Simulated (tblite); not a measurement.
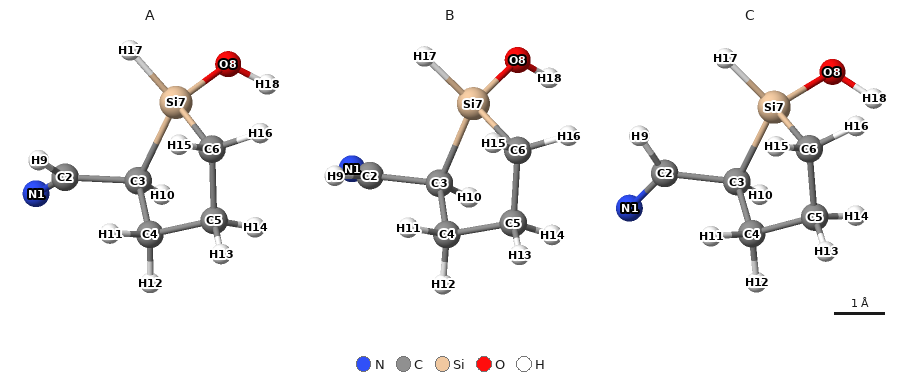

3 geometries from one relaxation of C5H10NOSi (multiplicity 2), in shuffled order. A ball-and-stick model, seen at a tilt.

The calculation used GFN2-xTB geometry optimisation, gas phase in tblite. 

Order the frames from highest to lowest energy.

Answer. C, A, B. They are steps 0, 36, 111, at +16.7 kcal/mol, +1.51 kcal/mol relative to the last. Over 111 geometry steps the energy falls by 16.7 kcal/mol. The largest move after the best rigid fit is that of N1, 1.12 Å. Largest moves by element: N 1.12 Å, H 0.91 Å, O 0.39 Å, C 0.27 Å, Si 0.11 Å. Near-neighbour distances that change, for instance: Si7–O8 1.691 → 1.622 Å, C3–Si7 1.862 → 1.927 Å, O8–H18 1.004 → 0.954 Å, N1–C2 1.271 → 1.221 Å. Among the angles between lasting bonds that change: Si7–O8–H18 108.6° → 123.9°, C5–C6–Si7 97.5° → 105.7°, O8–Si7–H17 110.1° → 101.9°. Among other motions, torsion angles change about C2–C3 by about 55°, Si7–O8 by about 35°. Cost: 0.86 s on 1 thread of Arm Neoverse V1 (shared host).
